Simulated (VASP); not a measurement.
## Run report: GeH, geometry relaxation (part 1 of 2)

- system: GeH (slab, 4 atoms in the cell)
- method: Kohn-Sham DFT of a periodic cell, r2SCAN with rVV10, VASP PAW PBE potentials, recommended (VASP 6.6.1)

The run did not end well.

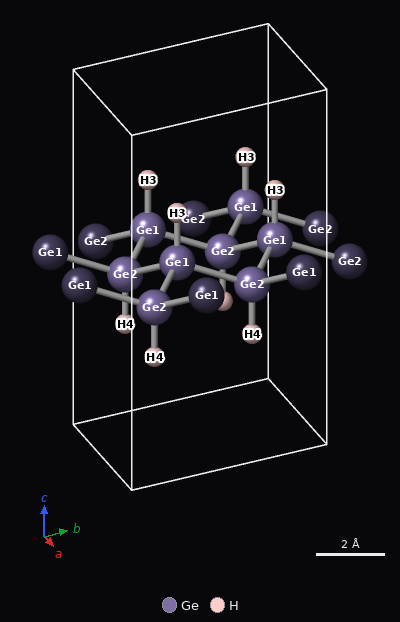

The starting structure (ball-and-stick view of the 2 × 2 repeat of the cell, with the vacuum cut short, seen slightly off an axis; neighbours outside the cell are drawn fainter; atoms are numbered from 1 in the order of the input). Near neighbours in the crystal (not all of them lie inside the picture): Ge has 3 Ge at 2.40 Å and 1 H at 1.51 Å; H has 1 Ge at 1.51 Å.

### INCAR
```
PREC = Accurate
ENCUT = 600
EDIFF = 1E-6
ISMEAR = 0
SIGMA = 0.03
LREAL = F
LASPH = T
NELM = 120
ALGO = Normal
ISIF = 3
LWAVE = F
LCHARG = F
METAGGA = R2SCAN
LMIXTAU = T
LUSE_VDW = T
IVDW_NL = 2
BPARAM = 11.95
CPARAM = 0.0093
IBRION = 2
NSW = 90
EDIFFG = -0.01
LATTICE_CONSTRAINTS = .TRUE. .TRUE. .FALSE.
KPAR = 2
```

### KPOINTS
```
Automatic mesh
0
Gamma
  9 9 1
```

### POSCAR
```
GeH
1.0
    3.9192000000      0.0000000000      0.0000000000
   -1.9596000000      3.3941267600      0.0000000000
    0.0000000000      0.0000000000     21.8200000000
Ge H
2 2
Direct
    0.3333333300      0.6666666700      0.5183318100
    0.6666666700      0.3333333300      0.4816681900
    0.3333333300      0.6666666700      0.5875343700
    0.6666666700      0.3333333300      0.4124656300
```

Run as:
```bash
cat potpaw_PBE.64/Ge_d/POTCAR potpaw_PBE.64/H/POTCAR > POTCAR
mpirun -np 2 vasp_std > vasp.out
```

### OSZICAR
```
N       E                     dE             d eps       ncg     rms          rms(c)
DAV:   1     0.168382834269E+03    0.16838E+03   -0.16404E+04   550   0.196E+03
DAV:   2    -0.154112160749E+02   -0.18379E+03   -0.17916E+03   622   0.345E+02
DAV:   3    -0.355574978995E+02   -0.20146E+02   -0.20083E+02   550   0.140E+02
DAV:   4    -0.365447658956E+02   -0.98727E+00   -0.98624E+00   590   0.355E+01
DAV:   5    -0.365923830985E+02   -0.47617E-01   -0.47614E-01   624   0.740E+00    0.552E+00
DAV:   6    -0.352601736029E+02    0.13322E+01   -0.38244E-01   522   0.918E+00    0.306E+00
DAV:   7    -0.328517567239E+02    0.24084E+01   -0.51755E-01   561   0.539E+00    0.506E-01
DAV:   8    -0.343195796376E+02   -0.14678E+01   -0.47097E-01   483   0.479E+00    0.312E-01
DAV:   9    -0.346120952350E+02   -0.29252E+00   -0.25436E-02   566   0.152E+00    0.258E-01
DAV:  10    -0.335561534512E+02    0.10559E+01   -0.12758E-01   492   0.316E+00    0.139E-01
DAV:  11    -0.343552908106E+02   -0.79914E+00   -0.88736E-02   456   0.246E+00    0.114E-01
DAV:  12    -0.337953948675E+02    0.55990E+00   -0.33880E-02   462   0.182E+00    0.755E-02
DAV:  13    -0.332000654689E+02    0.59533E+00   -0.65058E-02   495   0.186E+00    0.481E-02
DAV:  14    -0.331447922260E+02    0.55273E-01   -0.23787E-02   474   0.125E+00    0.634E-02
DAV:  15    -0.330949006305E+02    0.49892E-01   -0.19609E-02   474   0.126E+00    0.620E-02
DAV:  16    -0.331030015190E+02   -0.81009E-02   -0.14066E-02   459   0.104E+00    0.432E-02
DAV:  17    -0.330845189420E+02    0.18483E-01   -0.52210E-02   474   0.134E+00    0.705E-02
DAV:  18    -0.330775632950E+02    0.69556E-02   -0.17507E-03   596   0.318E-01    0.740E-02
DAV:  19    -0.330784419336E+02   -0.87864E-03   -0.83615E-05   587   0.728E-02    0.675E-02
DAV:  20    -0.330806216014E+02   -0.21797E-02   -0.27353E-03   474   0.474E-01    0.441E-02
DAV:  21    -0.330801449060E+02    0.47670E-03   -0.23776E-04   558   0.154E-01    0.490E-02
DAV:  22    -0.330731724827E+02    0.69724E-02   -0.10609E-03   551   0.256E-01    0.671E-02
DAV:  23    -0.330725101653E+02    0.66232E-03   -0.72661E-04   500   0.260E-01    0.695E-02
DAV:  24    -0.330798391984E+02   -0.73290E-02   -0.28479E-04   568   0.139E-01    0.564E-02
DAV:  25    -0.330823688521E+02   -0.25297E-02   -0.57187E-05   511   0.670E-02    0.533E-02
DAV:  26    -0.330848075416E+02   -0.24387E-02   -0.46766E-05   462   0.655E-02    0.534E-02
DAV:  27    -0.330879119949E+02   -0.31045E-02   -0.75325E-05   493   0.980E-02    0.407E-02
DAV:  28    -0.330943563796E+02   -0.64444E-02   -0.36459E-04   459   0.174E-01    0.250E-02
DAV:  29    -0.330946762912E+02   -0.31991E-03   -0.10811E-05   494   0.353E-02    0.240E-02
DAV:  30    -0.330970024071E+02   -0.23261E-02   -0.65846E-05   468   0.682E-02    0.170E-02
DAV:  31    -0.331061097940E+02   -0.91074E-02   -0.16992E-03   456   0.327E-01    0.109E-02
DAV:  32    -0.331071797288E+02   -0.10699E-02   -0.70862E-05   576   0.783E-02    0.126E-02
DAV:  33    -0.331070886595E+02    0.91069E-04   -0.12997E-06   450   0.111E-02    0.135E-02
DAV:  34    -0.331086028455E+02   -0.15142E-02   -0.15997E-04   376   0.929E-02    0.122E-02
DAV:  35    -0.331112924034E+02   -0.26896E-02   -0.26232E-03   472   0.344E-01    0.798E-03
DAV:  36    -0.331112620279E+02    0.30376E-04   -0.14243E-05   503   0.337E-02    0.805E-03
DAV:  37    -0.331110503209E+02    0.21171E-03   -0.13172E-04   366   0.991E-02    0.765E-03
DAV:  38    -0.331109290668E+02    0.12125E-03   -0.21603E-04   366   0.118E-01    0.822E-03
DAV:  39    -0.331102982099E+02    0.63086E-03   -0.63570E-04   462   0.182E-01    0.325E-03
DAV:  40    -0.331110054688E+02   -0.70726E-03   -0.98206E-04   462   0.204E-01    0.292E-03
DAV:  41    -0.331109125282E+02    0.92941E-04   -0.13681E-04   366   0.948E-02    0.329E-03
DAV:  42    -0.331109314794E+02   -0.18951E-04   -0.97049E-05   366   0.820E-02    0.290E-03
DAV:  43    -0.331110934439E+02   -0.16196E-03   -0.12650E-04   366   0.955E-02    0.284E-03
DAV:  44    -0.331111412763E+02   -0.47832E-04   -0.76150E-06   406   0.256E-02    0.287E-03
DAV:  45    -0.331111337287E+02    0.75476E-05   -0.66771E-07   375   0.858E-03    0.286E-03
DAV:  46    -0.331110741771E+02    0.59552E-04   -0.10562E-05   366   0.269E-02    0.288E-03
DAV:  47    -0.331110739176E+02    0.25949E-06   -0.33115E-08   473   0.208E-03
   1 F= -.33111074E+02 E0= -.33111074E+02  d E =-.331111E+02
       N       E                     dE             d eps       ncg     rms          rms(c)
DAV:   1    -0.333052852380E+02   -0.19421E+00   -0.10842E+01   644   0.492E+01    0.274E+00
DAV:   2    -0.331495352173E+02    0.15575E+00   -0.57194E-01   556   0.122E+01    0.144E+00
DAV:   3    -0.331113908671E+02    0.38144E-01   -0.12311E-01   560   0.525E+00    0.292E-01
DAV:   4    -0.331168233126E+02   -0.54324E-02   -0.41454E-02   462   0.276E+00    0.180E-01
DAV:   5    -0.331159087081E+02    0.91460E-03   -0.13610E-02   552   0.106E+00    0.790E-02
DAV:   6    -0.331295877777E+02   -0.13679E-01   -0.10321E-02   456   0.950E-01    0.218E-02
DAV:   7    -0.331264571874E+02    0.31306E-02   -0.24753E-03   504   0.434E-01    0.115E-02
DAV:   8    -0.331308325027E+02   -0.43753E-02   -0.67235E-04   456   0.227E-01    0.604E-03
DAV:   9    -0.331318187928E+02   -0.98629E-03   -0.84704E-05   522   0.771E-02    0.487E-03
DAV:  10    -0.331340958106E+02   -0.22770E-02   -0.38744E-04   456   0.179E-01    0.530E-03
DAV:  11    -0.331358958763E+02   -0.18001E-02   -0.54441E-04   550   0.212E-01    0.320E-03
DAV:  12    -0.331375522485E+02   -0.16564E-02   -0.19857E-03   494   0.326E-01    0.167E-03
DAV:  13    -0.331381402839E+02   -0.58804E-03   -0.32927E-04   378   0.162E-01    0.118E-03
DAV:  14    -0.331382572523E+02   -0.11697E-03   -0.27072E-04   390   0.151E-01    0.105E-03
DAV:  15    -0.331373476561E+02    0.90960E-03   -0.42254E-04   360   0.174E-01    0.101E-03
DAV:  16    -0.331373446737E+02    0.29824E-05   -0.19673E-06   487   0.137E-02    0.108E-03
DAV:  17    -0.331373469623E+02   -0.22886E-05   -0.43927E-08   401   0.379E-03    0.108E-03
DAV:  18    -0.331373677010E+02   -0.20739E-04   -0.18435E-07   366   0.497E-03    0.108E-03
DAV:  19    -0.331371401422E+02    0.22756E-03   -0.98417E-05   360   0.825E-02    0.141E-03
DAV:  20    -0.331367147389E+02    0.42540E-03   -0.91168E-04   376   0.240E-01    0.287E-03
DAV:  21    -0.331366714518E+02    0.43287E-04   -0.23503E-05   478   0.450E-02    0.300E-03
DAV:  22    -0.331365920040E+02    0.79448E-04   -0.43633E-05   360   0.594E-02    0.298E-03
DAV:  23    -0.331365953082E+02   -0.33042E-05   -0.17272E-04   360   0.112E-01    0.275E-03
DAV:  24    -0.331366214571E+02   -0.26149E-04   -0.35135E-05   360   0.485E-02    0.230E-03
DAV:  25    -0.331366452346E+02   -0.23778E-04   -0.11066E-04   360   0.719E-02    0.160E-03
DAV:  26    -0.331366538953E+02   -0.86607E-05   -0.60824E-06   360   0.198E-02    0.122E-03
DAV:  27    -0.331366560037E+02   -0.21083E-05   -0.34142E-06   360   0.172E-02    0.836E-04
DAV:  28    -0.331366556886E+02    0.31504E-06   -0.76980E-07   427   0.834E-03
   2 F= -.33136656E+02 E0= -.33136656E+02  d E =-.255818E-01
       N       E                     dE             d eps       ncg     rms          rms(c)
DAV:   1    -0.331479179384E+02   -0.11262E-01   -0.51554E-01   635   0.938E+00    0.625E-01
DAV:   2    -0.331439187375E+02    0.39992E-02   -0.32065E-02   471   0.281E+00    0.327E-01
DAV:   3    -0.331449810716E+02   -0.10623E-02   -0.71209E-03   542   0.119E+00    0.675E-02
DAV:   4    -0.331408910787E+02    0.40900E-02   -0.53461E-03   456   0.914E-01    0.433E-02
DAV:   5    -0.331436146009E+02   -0.27235E-02   -0.35153E-03   552   0.546E-01    0.223E-02
DAV:   6    -0.331400615105E+02    0.35531E-02   -0.45199E-03   488   0.530E-01    0.399E-03
DAV:   7    -0.331408974202E+02   -0.83591E-03   -0.12535E-03   480   0.298E-01    0.275E-03
DAV:   8    -0.331397366178E+02    0.11608E-02   -0.34709E-04   471   0.136E-01    0.201E-03
DAV:   9    -0.331392521637E+02    0.48445E-03   -0.58704E-04   360   0.200E-01    0.239E-03
DAV:  10    -0.331392335177E+02    0.18646E-04   -0.13159E-05   476   0.357E-02    0.174E-03
DAV:  11    -0.331389814198E+02    0.25210E-03   -0.13574E-04   360   0.936E-02    0.185E-03
DAV:  12    -0.331387942656E+02    0.18715E-03   -0.71745E-04   360   0.186E-01    0.123E-03
DAV:  13    -0.331387692792E+02    0.24986E-04   -0.39239E-05   360   0.547E-02    0.115E-03
DAV:  14    -0.331387243807E+02    0.44898E-04   -0.18749E-05   366   0.348E-02    0.112E-03
DAV:  15    -0.331387947185E+02   -0.70338E-04   -0.37947E-05   375   0.537E-02    0.111E-03
DAV:  16    -0.331388000391E+02   -0.53206E-05   -0.22428E-06   456   0.153E-02    0.108E-03
DAV:  17    -0.331387960857E+02    0.39534E-05   -0.20019E-06   360   0.135E-02    0.754E-04
DAV:  18    -0.331388109008E+02   -0.14815E-04   -0.92316E-05   363   0.665E-02    0.519E-04
DAV:  19    -0.331388219739E+02   -0.11073E-04   -0.30858E-05   360   0.361E-02    0.347E-04
DAV:  20    -0.331388200823E+02    0.18915E-05   -0.16430E-06   369   0.122E-02    0.160E-04
DAV:  21    -0.331388261704E+02   -0.60881E-05   -0.80464E-06   366   0.209E-02    0.225E-04
DAV:  22    -0.331388259467E+02    0.22374E-06   -0.51033E-07   363   0.611E-03
   3 F= -.33138826E+02 E0= -.33138826E+02  d E =-.277520E-01
       N       E                     dE             d eps       ncg     rms          rms(c)
DAV:   1    -0.332656607658E+02   -0.12683E+00   -0.19931E+00   596   0.281E+01    0.210E+00
DAV:   2    -0.331585754749E+02    0.10709E+00   -0.18351E-01   585   0.835E+00    0.111E+00
DAV:   3    -0.331314250563E+02    0.27150E-01   -0.72844E-02   600   0.455E+00    0.238E-01
DAV:   4    -0.331290245988E+02    0.24005E-02   -0.21361E-02   459   0.198E+00    0.127E-01
DAV:   5    -0.331368445205E+02   -0.78199E-02   -0.83407E-03   552   0.718E-01    0.494E-02
DAV:   6    -0.331375104455E+02   -0.66593E-03   -0.30798E-03   456   0.496E-01    0.261E-02
DAV:   7    -0.331404801112E+02   -0.29697E-02   -0.63714E-04   464   0.247E-01    0.655E-03
DAV:   8    -0.331411816911E+02   -0.70158E-03   -0.14512E-04   627   0.125E-01    0.413E-03
DAV:   9    -0.331417929328E+02   -0.61124E-03   -0.68131E-05   465   0.754E-02    0.230E-03
DAV:  10    -0.331429442838E+02   -0.11514E-02   -0.80550E-05   369   0.761E-02    0.229E-03
DAV:  11    -0.331429416078E+02    0.26760E-05   -0.88543E-07   533   0.136E-02    0.227E-03
DAV:  12    -0.331429089682E+02    0.32640E-04   -0.33905E-07   377   0.936E-03    0.241E-03
DAV:  13    -0.331437924252E+02   -0.88346E-03   -0.78662E-05   366   0.641E-02    0.391E-03
DAV:  14    -0.331451450039E+02   -0.13526E-02   -0.58069E-04   462   0.179E-01    0.118E-02
DAV:  15    -0.331452730773E+02   -0.12807E-03   -0.28394E-05   475   0.466E-02    0.142E-02
DAV:  16    -0.331452592090E+02    0.13868E-04   -0.74030E-07   409   0.910E-03    0.143E-02
DAV:  17    -0.331454171521E+02   -0.15794E-03   -0.14042E-04   360   0.910E-02    0.197E-02
DAV:  18    -0.331454254680E+02   -0.83159E-05   -0.75342E-06   443   0.282E-02    0.177E-02
DAV:  19    -0.331453300582E+02    0.95410E-04   -0.10464E-04   360   0.808E-02    0.106E-02
DAV:  20    -0.331452311252E+02    0.98933E-04   -0.34753E-05   410   0.592E-02    0.144E-03
DAV:  21    -0.331454258334E+02   -0.19471E-03   -0.12829E-04   360   0.867E-02    0.313E-03
DAV:  22    -0.331453906543E+02    0.35179E-04   -0.95975E-06   360   0.231E-02    0.382E-03
DAV:  23    -0.331453924461E+02   -0.17918E-05   -0.54781E-07   392   0.831E-03    0.267E-03
DAV:  24    -0.331454340519E+02   -0.41606E-04   -0.30926E-05   360   0.416E-02    0.869E-04
DAV:  25    -0.331454301293E+02    0.39226E-05   -0.11419E-06   366   0.100E-02    0.147E-03
DAV:  26    -0.331454275220E+02    0.26073E-05   -0.53257E-07   369   0.614E-03    0.153E-03
DAV:  27    -0.331454376141E+02   -0.10092E-04   -0.49200E-06   360   0.166E-02    0.128E-03
DAV:  28    -0.331454383228E+02   -0.70864E-06   -0.16182E-07   492   0.419E-03
   4 F= -.33145438E+02 E0= -.33145438E+02  d E =-.661238E-02
       N       E                     dE             d eps       ncg     rms          rms(c)
DAV:   1    -0.331457147917E+02   -0.27718E-03   -0.41127E-03   580   0.123E+00    0.971E-02
DAV:   2    -0.331454526424E+02    0.26215E-03   -0.82701E-04   456   0.474E-01    0.513E-02
DAV:   3    -0.331460188691E+02   -0.56623E-03   -0.67877E-04   456   0.324E-01    0.103E-02
```

### Parts of OUTCAR
```
PREC = Accurate
   ENCUT = 600
   EDIFF = 1E-6
   ISMEAR = 0
   LREAL = F
   LASPH = T
   NELM = 120
   ISIF = 3
   METAGGA = R2SCAN
   IVDW_NL = 2
   BPARAM = 11.95
   IBRION = 2
   NSW = 90
   EDIFFG = -0.01

 ion  position               nearest neighbor table
   1  0.333  0.667  0.518-   3 1.51   2 2.40   2 2.40   2 2.40
   2  0.667  0.333  0.482-   4 1.51   1 2.40   1 2.40   1 2.40
   3  0.333  0.667  0.588-   1 1.51
   4  0.667  0.333  0.412-   2 1.51

  LATTYP: Found a hexagonal cell.
 ALAT       =     3.9192000000
 C/A-ratio  =     5.5674627475

  Lattice vectors:

 A1 = (   3.9192000000,   0.0000000000,   0.0000000000)
 A2 = (  -1.9596000000,   3.3941267600,   0.0000000000)
 A3 = (   0.0000000000,   0.0000000000,  21.8200000000)

Analysis of symmetry for initial positions (statically):
=====================================================================
 Subroutine PRICEL returns:
 Original cell was already a primitive cell.

 Routine SETGRP: Setting up the symmetry group for a
 hexagonal supercell.

 Subroutine GETGRP returns: Found 12 space group operations
 (whereof 12 operations were pure point group operations)
 out of a pool of 24 trial point group operations.

The static configuration has the point symmetry D_3d.

Analysis of symmetry for dynamics (positions and initial velocities):
=====================================================================
 Subroutine PRICEL returns:
 Original cell was already a primitive cell.

 Routine SETGRP: Setting up the symmetry group for a
 hexagonal supercell.

 Subroutine GETGRP returns: Found 12 space group operations
 (whereof 12 operations were pure point group operations)
 out of a pool of 24 trial point group operations.

The dynamic configuration has the point symmetry D_3d.

 Subroutine INISYM returns: Found 12 space group operations
 (whereof 12 operations are pure point group operations),
 and found     1 'primitive' translations

----------------------------------------------------------------------------------------

                                     Primitive cell

  volume of cell :     290.2553

  direct lattice vectors                    reciprocal lattice vectors
     3.919200000  0.000000000  0.000000000     0.255154113  0.147313296  0.000000000
    -1.959600000  3.394126760  0.000000000     0.000000000  0.294626592  0.000000000
     0.000000000  0.000000000 21.820000000     0.000000000  0.000000000  0.045829514

  length of vectors
     3.919200000  3.919199998 21.820000000     0.294626592  0.294626592  0.045829514

  position of ions in fractional coordinates (direct lattice)
     0.333333330  0.666666670  0.518331810
     0.666666670  0.333333330  0.481668190
     0.333333330  0.666666670  0.587534370
     0.666666670  0.333333330  0.412465630

  ion indices of the primitive-cell ions
   primitive index   ion index
                 1           1
                 2           2
                 3           3
                 4           4

----------------------------------------------------------------------------------------

 KPOINTS: Automatic mesh

Automatic generation of k-mesh.
 Grid dimensions read from file:
 generate k-points for:    9    9    1

 Generating k-lattice:

  Cartesian coordinates                     Fractional coordinates (reciprocal lattice)
     0.028350457  0.016368144  0.000000000     0.111111111 -0.000000000  0.000000000
     0.000000000  0.032736288  0.000000000     0.000000000  0.111111111  0.000000000
     0.000000000  0.000000000  0.045829514     0.000000000  0.000000000  1.000000000

  Length of vectors
     0.032736288  0.032736288  0.045829514

  Shift w.r.t. Gamma in fractional coordinates (k-lattice)
     0.000000000  0.000000000  0.000000000

 Subroutine IBZKPT returns following result:
 ===========================================

 Found     12 irreducible k-points:

 Following reciprocal coordinates:
            Coordinates               Weight
  0.000000  0.000000  0.000000      1.000000
  0.111111 -0.000000  0.000000      6.000000
  0.222222  0.000000  0.000000      6.000000
  0.333333  0.000000  0.000000      6.000000
  0.444444  0.000000  0.000000      6.000000
  0.111111  0.111111  0.000000      6.000000
  0.222222  0.111111  0.000000     12.000000
  0.333333  0.111111  0.000000     12.000000
  0.444444  0.111111  0.000000      6.000000
  0.222222  0.222222  0.000000      6.000000
  0.333333  0.222222  0.000000     12.000000
  0.333333  0.333333  0.000000      2.000000
```

Run time: the VASP run behind this (4 atoms in its input) was stopped at its time limit after 51 min of wall time on 2 MPI ranks of Intel Xeon 6975P-C (Granite Rapids). The host was shared with other jobs, which can slow a run.
